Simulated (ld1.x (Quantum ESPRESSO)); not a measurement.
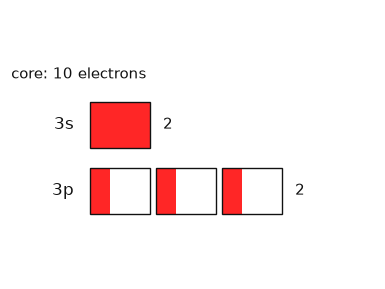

Figure 1. The valence shells of the reference configuration: a box for each of the 2l + 1 orbitals, shaded by the share of the shell that is filled, with the electron count at the right.

Pseudopotential generation, with input and output: Si

System: silicon (Si, Z = 14), core [Ne], reference valence 3s2 3p2, valence charge 4.
Method: PAW potential, revPBE, scalar-relativistic, made with ld1.x (Quantum ESPRESSO) 7.5.

## The input
```
 &input
   title='Si', zed=14., rel=1, dft='REVPBE', iswitch=3,
   config='[Ne] 3s2 3p2 3d-2',
   nld=3, rlderiv=1.70, eminld=-3.0, emaxld=5.0, deld=0.02
 /
 &inputp
   pseudotype=3, lpaw=.true., tm=.true., lloc=-1, rcloc=1.40,
   nlcc=.true., new_core_ps=.true., rcore=0.75,
   which_augfun='GAUSS', rmatch_augfun=1.00,
   file_pseudopw='Si.UPF', file_wfcaegen='ae.wfc', file_wfcncgen='nc.wfc', file_beta='beta', file_chi='chi', file_wfcusgen='us.wfc'
 /
5
3S  1  0   2.00   0.00  1.20  1.55  0.0
3S  1  0   0.00   1.15  1.20  1.55  0.0
3P  2  1   2.00   0.00  1.35  1.55  0.0
3P  2  1   0.00   2.00  1.35  1.55  0.0
3D  3  2  -2.00   0.10  1.20  1.56  0.0
 &test
   configts(1)='3s2 3p2'
 /
```

## Input of the test run
```
 &input
   title='Si', zed=14., rel=1, dft='REVPBE', iswitch=2,
   config='[Ne] 3s2 3p2 3d-2'
 /
 &test
   file_pseudo='Si.UPF', nconf=8,
   configts(1)='3s2 3p2',
   configts(2)='3s2 3p1',
   configts(3)='3s2 3p0',
   configts(4)='3s1 3p0',
   configts(5)='3s1 3p2',
   configts(6)='3s1 3p3',
   configts(7)='3s0 3p4',
   configts(8)='3s2 3p2.3'
 /
```

Hardware: 1 CPU thread, shared host.

Run as:
```bash
ld1.x < Si.in > Si.out
```

## Output
```
     Program LD1 v.7.5

     !!!!!!!!!!!!!!!!!!! WARNING !!!!!!!!!!!!!!!!!!!!!!!
     Message from routine ld1_readin:
     US requires at least two energies per channel 3D
     !!!!!!!!!!!!!!!!!!!!!!!!!!!!!!!!!!!!!!!!!!!!!!!!!!!
     --------------------------- All-electron run ----------------------------

     Si
     scalar relativistic calculation

     atomic number is 14.00
     dft =REVPBE   lsd =0 sic =0 latt =0  beta=0.20 tr2=1.0E-14
     Exchange-correlation= REVPBE
                           (   1   4   4   4   0   0   0)
     mesh =1141 r(mesh) = 100.57892 a.u. xmin = -7.00 dx = 0.01250
     1 Ry =  13.60569312 eV, c = 137.03599908

     n l     nl                  e(Ry)          e(Ha)          e(eV)
     1 0     1S 1( 2.00)      -131.2932       -65.6466     -1786.3346
     2 0     2S 1( 2.00)       -10.2614        -5.1307      -139.6139
     2 1     2P 1( 6.00)        -7.0211        -3.5105       -95.5263
     3 0     3S 1( 2.00)        -0.7925        -0.3962       -10.7821
     3 1     3P 1( 2.00)        -0.2984        -0.1492        -4.0606

     final scf error:  3.3E-15 reached in  26 iterations

     Etot =    -579.857685 Ry,    -289.928843 Ha,   -7889.365722 eV

     Ekin =     581.290582 Ry,     290.645291 Ha,    7908.861281 eV
     Encl =   -1383.967358 Ry,    -691.983679 Ha,  -18829.835159 eV
     Eh   =     264.309492 Ry,     132.154746 Ha,    3596.113843 eV
     Exc  =     -41.490403 Ry,     -20.745201 Ha,    -564.505687 eV

     normalization and overlap integrals

     s(1S/1S) =  1.000000  <r> =   0.1112  <r2> =    0.0167  r(max) =   0.0723
     s(2S/2S) =  1.000000  <r> =   0.5674  <r2> =    0.3848  r(max) =   0.4543
     s(2P/2P) =  1.000000  <r> =   0.5373  <r2> =    0.3643  r(max) =   0.3861
     s(3S/3S) =  1.000000  <r> =   2.1671  <r2> =    5.4672  r(max) =   1.7967
     s(3P/3P) =  1.000000  <r> =   2.7944  <r2> =    9.4157  r(max) =   2.1672

     ------------------------ End of All-electron run ------------------------

     --------------------- Generating PAW atomic setup --------------------

      Generating local potential from pseudized AE potential:
      Matching radius rcloc =   1.4000

      Local pseudo, rcloc= 1.399 Estimated cut-off energy=    11.83 Ry

      Computing core charge for nlcc:

       r > 0.76 : true rho core
      Core charge pseudized with two Bessel functions
      Integrated core pseudo-charge :   7.65
      Wfc-us  3S rcutus= 1.546  Estimated cut-off energy=    17.65 Ry
      Wfc-us  3S rcutus= 1.546  Estimated cut-off energy=    20.47 Ry
      Wfc-us  3P rcutus= 1.546  Estimated cut-off energy=    29.57 Ry
      Wfc-us  3P rcutus= 1.546  Estimated cut-off energy=    32.96 Ry
      Wfc-us  3D rcutus= 1.546  Estimated cut-off energy=    43.81 Ry

     Required augmentation: GAUSS   radius:    1.000000
     Message from routine us2paw:
     GAUSS augmentation functions are ususally harder than BESSEL; use BESSEL instead unless you have discontinuity in local potential

     Estimated PAW energy =  -46.527111 Ryd

     The PAW screened D coefficients
     0.48147     0.59240     0.00000     0.00000     0.00000
     0.59240     0.72343     0.00000     0.00000     0.00000
     0.00000     0.00000     0.14413     0.24724     0.00000
     0.00000     0.00000     0.24724     0.40638     0.00000
     0.00000     0.00000     0.00000     0.00000    -0.16277

     The PAW descreened D coefficients (US)
     0.54215     0.61813     0.00000     0.00000     0.00000
     0.61813     0.70183     0.00000     0.00000     0.00000
     0.00000     0.00000     0.23524     0.34625     0.00000
     0.00000     0.00000     0.34625     0.49824     0.00000
     0.00000     0.00000     0.00000     0.00000    -0.12923

     ------------------- End of pseudopotential generation -------------------

     --------------------------- All-electron run ----------------------------

     Si
     scalar relativistic calculation

     atomic number is 14.00
     dft = SLA  PW   REVX PBC   lsd =0 sic =0 latt =0  beta=0.20 tr2=1.0E-14
     Exchange-correlation=  SLA  PW   REVX PBC
                           (   1   4   4   4   0   0   0)
     mesh =1141 r(mesh) = 100.57892 a.u. xmin = -7.00 dx = 0.01250
     1 Ry =  13.60569312 eV, c = 137.03599908

     n l     nl                  e(Ry)          e(Ha)          e(eV)
     1 0     1S 1( 2.00)      -131.2932       -65.6466     -1786.3346
     2 0     2S 1( 2.00)       -10.2614        -5.1307      -139.6139
     2 1     2P 1( 6.00)        -7.0211        -3.5105       -95.5263
     3 0     3S 1( 2.00)        -0.7925        -0.3962       -10.7821
     3 1     3P 1( 2.00)        -0.2984        -0.1492        -4.0606

     final scf error:  3.3E-15 reached in  26 iterations

     Etot =    -579.857685 Ry,    -289.928843 Ha,   -7889.365722 eV

     Ekin =     581.290582 Ry,     290.645291 Ha,    7908.861281 eV
     Encl =   -1383.967358 Ry,    -691.983679 Ha,  -18829.835159 eV
     Eh   =     264.309492 Ry,     132.154746 Ha,    3596.113843 eV
     Exc  =     -41.490403 Ry,     -20.745201 Ha,    -564.505687 eV

     normalization and overlap integrals

     s(1S/1S) =  1.000000  <r> =   0.1112  <r2> =    0.0167  r(max) =   0.0723
     s(2S/2S) =  1.000000  <r> =   0.5674  <r2> =    0.3848  r(max) =   0.4543
     s(2P/2P) =  1.000000  <r> =   0.5373  <r2> =    0.3643  r(max) =   0.3861
     s(3S/3S) =  1.000000  <r> =   2.1671  <r2> =    5.4672  r(max) =   1.7967
     s(3P/3P) =  1.000000  <r> =   2.7944  <r2> =    9.4157  r(max) =   2.1672

     ------------------------ End of All-electron run ------------------------

     Computing logarithmic derivative in   1.69844
     Computing logarithmic derivative in   1.69844
     Computing the partial wave expansion
     R is outside the sphere for l=    0 j= 0.00
     R is outside the sphere for l=    0 j= 0.00
     R is outside the sphere for l=    1 j= 0.00
     R is outside the sphere for l=    1 j= 0.00
     R is outside the sphere for l=    2 j= 0.00

     ---------------------- Testing the pseudopotential ----------------------

     Si
     scalar relativistic calculation

     atomic number is 14.00   valence charge is  4.00
     dft = SLA  PW   REVX PBC   lsd =0 sic =0 latt =0  beta=0.20 tr2=1.0E-14
     mesh =1141 r(mesh) = 100.57892 xmin = -7.00 dx = 0.01250

     n l     nl             e AE (Ry)        e PS (Ry)    De AE-PS (Ry)
     1 0     3S   1( 2.00)       -0.79247       -0.79247        0.00001
     2 1     3P   1( 2.00)       -0.29845       -0.29845       -0.00000

     eps = 1.1E-15  iter =  3

     Etot =    -579.857685 Ry,    -289.928843 Ha,   -7889.365722 eV
     Etotps =   -46.527115 Ry,     -23.263558 Ha,    -633.033649 eV

     Ekin =      10.220099 Ry,       5.110049 Ha,     139.051527 eV
     Encl =     -21.139412 Ry,     -10.569706 Ha,    -287.616347 eV
     Ehrt =       5.882597 Ry,       2.941299 Ha,      80.036811 eV
     Ecxc =     -41.490399 Ry,     -20.745200 Ha,    -564.505641 eV
     (Ecc =     -18.746710 Ry,      -9.373355 Ha,    -255.061989 eV)

     ---------------------- End of pseudopotential test ----------------------
```

## Output of the test run (extracts)
```
     ---------------------- Testing the pseudopotential ----------------------

     Si
     scalar relativistic calculation

     atomic number is 14.00   valence charge is  4.00
     dft =SLA  PW   REVX PBC   lsd =0 sic =0 latt =0  beta=0.20 tr2=1.0E-14
     mesh =1141 r(mesh) = 100.57892 xmin = -7.00 dx = 0.01250

     n l     nl             e AE (Ry)        e PS (Ry)    De AE-PS (Ry)
     1 0     3S   1( 2.00)       -0.79247       -0.79247        0.00001
     2 1     3P   1( 2.00)       -0.29845       -0.29845       -0.00000

     eps = 1.1E-15  iter =  3

     Etot =    -579.857685 Ry,    -289.928843 Ha,   -7889.365723 eV
     Etotps =   -46.527115 Ry,     -23.263558 Ha,    -633.033649 eV

     Ekin =      10.220099 Ry,       5.110049 Ha,     139.051527 eV
     Encl =     -21.139412 Ry,     -10.569706 Ha,    -287.616347 eV
     Ehrt =       5.882597 Ry,       2.941299 Ha,      80.036811 eV
     Ecxc =     -41.490399 Ry,     -20.745200 Ha,    -564.505641 eV
     (Ecc =     -18.746710 Ry,      -9.373355 Ha,    -255.061989 eV)

     ---------------------- End of pseudopotential test ----------------------
```

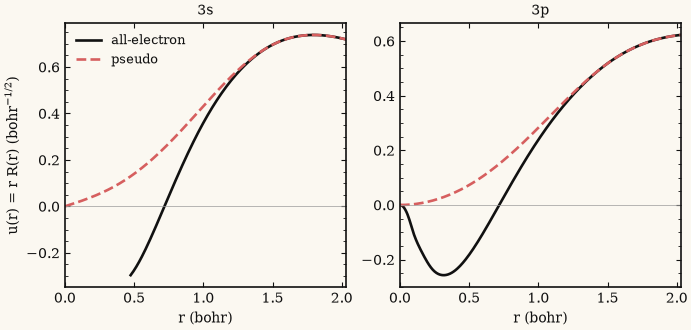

Figure 2. Partial waves u(r) = r R(r), all-electron (solid) and pseudo (dashed). The innermost oscillations of some all-electron curves aren't drawn. Reference configuration 3s2 3p2.

- Matching radii: 3s at 1.55 bohr; 3p at 1.55 bohr. The curves merge smoothly, so the plot gives these only roughly.
- Nodes of the pseudo-waves: 3s has no node; 3p has no node.

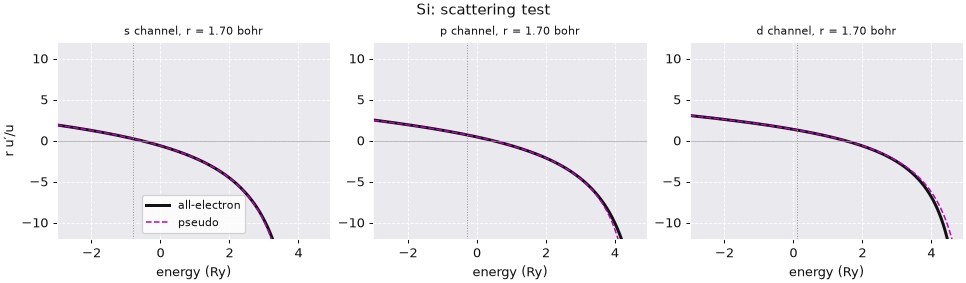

Figure 3. Logarithmic derivatives r u′/u at the test radius against energy, all-electron atom (solid) and pseudo-atom (dashed). Here u = r R(r). The dotted line marks the reference energy of the channel.

- Zeros of the logarithmic derivative: s: all-electron -0.6 Ry, pseudo -0.6 Ry; p: all-electron 0.4 Ry, pseudo 0.4 Ry; d: all-electron 1.5 Ry, pseudo 1.5 Ry.
- Ghost states: the plot shows none: pseudo and all-electron curves have the same branches in all channels drawn. The separate test gives: no ghost state below the valence levels in the s, p, d, f channels.

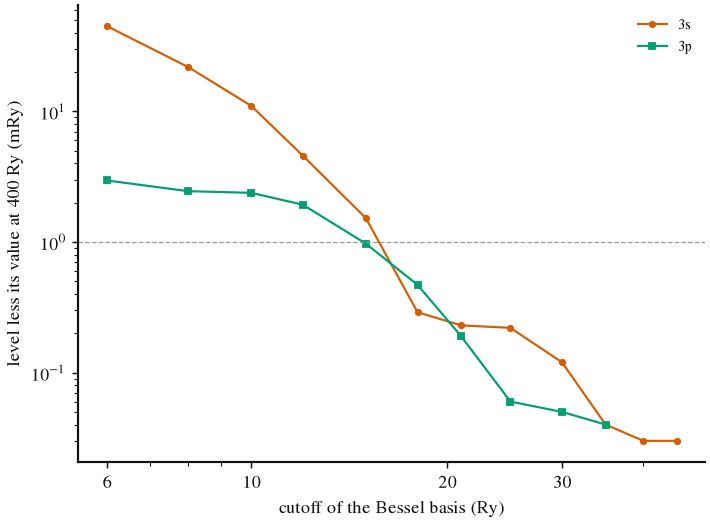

Figure 4. The pseudo-atom Hamiltonian at the reference potential is diagonalised in spherical Bessel functions (20 bohr box) up to the cutoff. Curves: distance of each valence level from its value at 400 Ry.

- Cutoffs from which each level stays within 1 mRy: 3s: 18 Ry; 3p: 15 Ry.
- Cutoffs for 10 and 1 mRy in the occupation-weighted sum of levels: 15 Ry and 21 Ry, on the ladder of cutoffs that was run.

## Summary

- outcome: generated
- cutoffs needed: 15 Ry and 21 Ry (the cutoffs, on a coarse ladder, from which the occupation-weighted sum of valence levels, in a spherical-Bessel basis at the reference potential, stays within 10 and 1 mRy of its value at 400 Ry); ghost states and empty shells don't enter this sum
- ghost test: no ghost state below the valence levels in the s, p, d, f channels (spherical-Bessel basis up to 400 Ry, 20 bohr box)
- configuration tests: test run stopped at test 1 of 7 (negative rho)
- lowest eigenvalue of the overlap operator S in a Bessel basis (separate test): 0.51 (s channel)
- range over which the phases arctan(r u′/u) at the test radius agree within 0.05 rad (a looser test near the poles than one of phase shifts): s: over the whole range computed; p: over the whole range computed; d: over the whole range computed
- wall time: 0.59 s
